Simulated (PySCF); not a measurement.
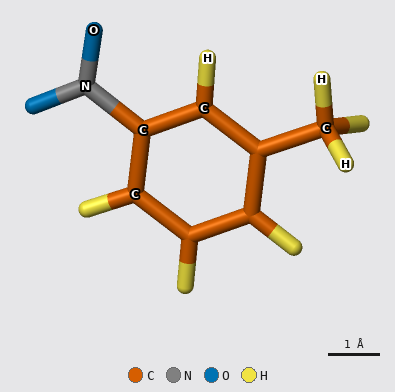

Starting structure of C7H7NO2. Style: stick. Shown at a tilt.

The start comes from GFN2-xTB.

All numbers below come from PBE0-D3(BJ)/def2-SVP geometry optimisation, gas phase in PySCF 2.14.0, density-fitted response routines.

```xyz
17

C    -2.4216   -0.6937    0.2607
C    -1.0628   -0.0948    0.0792
C    -0.9231    1.2617   -0.2082
C     0.3242    1.8342   -0.3921
C     1.4655    1.0602   -0.2932
C     1.3295   -0.2915   -0.0055
N     2.5078   -1.1141    0.1027
O     2.3546   -2.2892    0.3621
O     3.5845   -0.5838   -0.0723
C     0.0806   -0.8708    0.1814
H    -2.9681   -0.6714   -0.6816
H    -2.3527   -1.7248    0.5958
H    -2.9949   -0.1239    0.9896
H    -1.8091    1.8744   -0.2884
H     0.4069    2.8872   -0.6127
H     2.4502    1.4781   -0.4315
H     0.0215   -1.9257    0.4040
```

**Where does the relaxation end?**

After 5 geometry steps the energy has fallen by 0.98 kcal/mol. The largest move after the best rigid fit is that of O9, 0.041 Å. Largest moves by element: O 0.041 Å, H 0.037 Å, N 0.022 Å, C 0.016 Å. Some distances before and after: C6–N7 1.441 → 1.470 Å, C1–H11 1.090 → 1.102 Å, C10–H17 1.080 → 1.091 Å, C2–C10 1.386 → 1.396 Å. The run took 60 s on 1 thread of AMD EPYC 9R45 96-Core Processor, on a shared host.

The structure at the end:

```xyz
17

C    -2.4344   -0.6971    0.2651
C    -1.0731   -0.0941    0.0788
C    -0.9262    1.2701   -0.2131
C     0.3293    1.8438   -0.3994
C     1.4795    1.0663   -0.2969
C     1.3263   -0.2835   -0.0078
N     2.5280   -1.1231    0.1046
O     2.3679   -2.3020    0.3301
O     3.6009   -0.5799   -0.0354
C     0.0805   -0.8730    0.1807
H    -3.0028   -0.6842   -0.6786
H    -2.3697   -1.7398    0.6040
H    -3.0217   -0.1326    1.0054
H    -1.8193    1.8957   -0.2948
H     0.4141    2.9089   -0.6254
H     2.4802    1.4758   -0.4325
H     0.0335   -1.9392    0.4055
```
